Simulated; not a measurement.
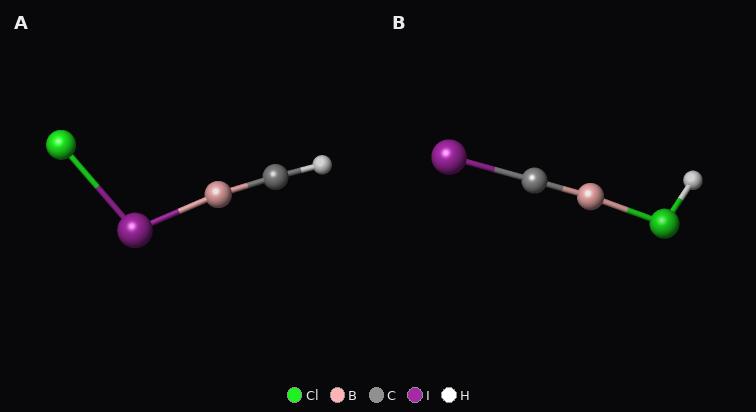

2 stationary structures of one formula. Geometries: PBE0-D4/def2-TZVP. Electronic energies: RHF-CCSD(T) (frozen core)/def2-TZVPP, without zero-point energy. No frequency run is at hand to confirm each as a minimum.

### Rank them by energy, lowest first.

A is lowest (Cs); B lies 0.751 eV above it.

Give E(B) − E(A) in eV at these levels too: r2SCAN-D4/def2-TZVPP; PBE-D4/def2-TZVPP; B3LYP-D4/def2-TZVPP; RHF-CCSD(T) (frozen core)/def2-TZVPP; PBE0-D4/def2-TZVPP; PBE0-D4/def2-TZVP; ωB97M-V/def2-TZVPP.

```csv
level,E(B) − E(A) (eV)
r2SCAN-D4/def2-TZVPP,+0.930
PBE-D4/def2-TZVPP,+0.953
B3LYP-D4/def2-TZVPP,+0.931
RHF-CCSD(T) (frozen core)/def2-TZVPP,+0.751
PBE0-D4/def2-TZVPP,+0.735
PBE0-D4/def2-TZVP,+0.747
ωB97M-V/def2-TZVPP,+0.508
```

Cost: 14 timed runs behind this (inputs of 5 atoms) took 2.2 s to 1.9 min of wall time each (median 5.4 s), on 2 threads of Arm Neoverse V1. The hosts were shared, so the times are rough. The program was a development build.
